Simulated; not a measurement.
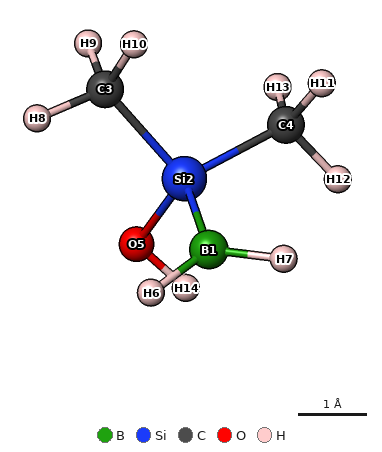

C₂H₉BOSi, before the relaxation. Style: ball-and-stick. Shown from a free direction.

The run prepares the start of a later molecular dynamics calculation, from a guessed geometry.

Level of theory: RKS BLYP-D4/6-31G.

The input:
```yaml
crystal:
  periodic: [false, false, false]
  atoms:
    - { symbol: B, position_ang: [-0.9691, 1.6002, 0.0647] }
    - { symbol: Si, position_ang: [0.079, 0.0841, -0.306] }
    - { symbol: C, position_ang: [1.5866, 0.1611, 0.7384] }
    - { symbol: C, position_ang: [-0.8022, -1.452, 0.1001] }
    - { symbol: O, position_ang: [0.5349, 0.0595, -1.9795] }
    - { symbol: H, position_ang: [-0.5858, 2.7433, -0.139] }
    - { symbol: H, position_ang: [-2.0894, 1.512, 0.468] }
    - { symbol: H, position_ang: [2.2294, 1.0967, 0.5055] }
    - { symbol: H, position_ang: [2.2533, -0.7136, 0.5912] }
    - { symbol: H, position_ang: [1.3336, 0.1729, 1.847] }
    - { symbol: H, position_ang: [-1.1692, -1.4504, 1.1975] }
    - { symbol: H, position_ang: [-1.7734, -1.4988, -0.5032] }
    - { symbol: H, position_ang: [-0.2947, -2.3252, -0.118] }
    - { symbol: H, position_ang: [-0.346, -0.0191, -2.4379] }
basis:
  gaussian: { orbitals: "6-31G" }
hamiltonian:
  xc: blyp
  dispersion: d4
relax:
  f_tol: 0.02
  max_steps: 40
scf:
  lower_state_search: "off"
```

Command:
```bash
dft run input.yaml --threads 1 --pin off --max-ram 2048MiB --backend cpu --events-out ev --progress --plain --runs-dir out
```

Q: Predict the outcome.

A: The energy falls by 85.5 kJ/mol in 18 accepted moves (22 points after the start). Largest force component: 4 eV/Å at the start, 0.017 eV/Å at the end. The line search rejected the trial steps at points 3, 13, 16, 20 of the run, counted from 0. The forces were under the threshold at step 15 (counted from 0), but the run went on from there. The atom that moves furthest after the best rigid fit is H6 (1.31 Å). By element the largest moves are H 1.31 Å, B 0.19 Å, O 0.18 Å, C 0.15 Å, Si 0.04 Å. Some distances before and after: B1–Si2 1.880 → 2.029 Å, Si2–C4 1.817 → 1.938 Å, Si2–C3 1.836 → 1.919 Å, C4–H13 1.033 → 1.103 Å. Bond angles that change, for instance: Si2–O5–H14 102.3° → 118.8°, C3–Si2–O5 109.5° → 102.8°, Si2–C4–H13 115.4° → 108.9°. Among other motions, groups turn about B1–Si2 by about 75°. Cost: 2.3 min on 1 thread of Intel(R) Xeon(R) Processor @ 2.70GHz (shared host), peak memory 0.17 GiB.

The structure at the end:

```xyz
14

B    -1.1209    1.7154    0.0578
Si    0.0715    0.1083   -0.2763
C     1.6658    0.1032    0.7917
C    -0.9508   -1.4913    0.1149
O     0.7056    0.0414   -1.9288
H    -1.6299    2.3532   -0.8274
H    -1.3840    2.0417    1.1856
H     2.2686    1.0058    0.6057
H     2.2759   -0.7770    0.5311
H     1.4154    0.0588    1.8648
H    -1.2470   -1.5063    1.1777
H    -1.8616   -1.5626   -0.5018
H    -0.3238   -2.3755   -0.0893
H     0.1023    0.2557   -2.6766
```

The end point in the same view:

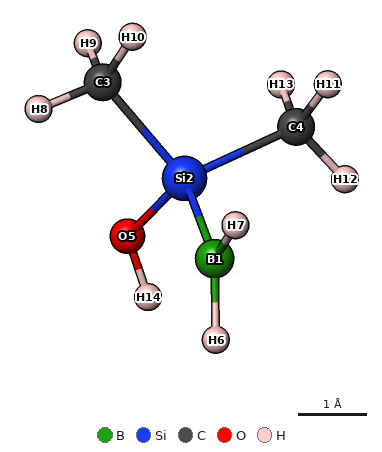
